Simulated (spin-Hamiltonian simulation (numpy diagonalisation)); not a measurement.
# Muon spin polarisation beside ¹H nuclei

Without an applied field, a muon's spin precesses in the fields of nearby nuclear moments. The curve is computed for a muon at rest with two ¹H nuclei on opposite sides at 1.47 and 2.27 Å, averaged over a powder.

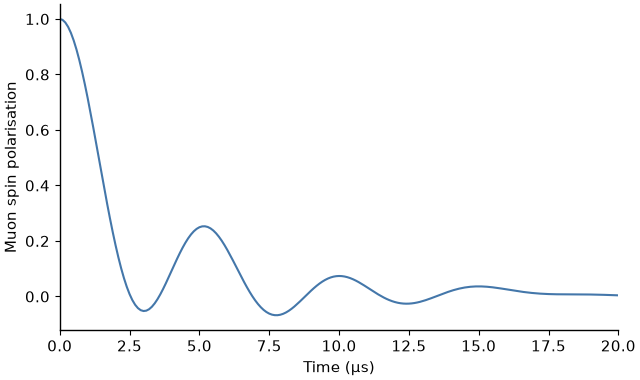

The polarisation first falls to −0.05 at 3.0 µs. The beat pattern contains several frequencies, the strongest near 0.20 and 0.05 MHz. They scale with the dipolar frequency (μ₀/4π) h γ_μ γ_n / r³, 0.121 MHz for the nearest ¹H nucleus, and so with 1/r³: with all distances 1 % longer the oscillation would be about 3 % slower. The whole curve is multiplied by a slow Gaussian damping (0.14 µs⁻¹) that stands for all other nuclei, so it tends to zero at long times.
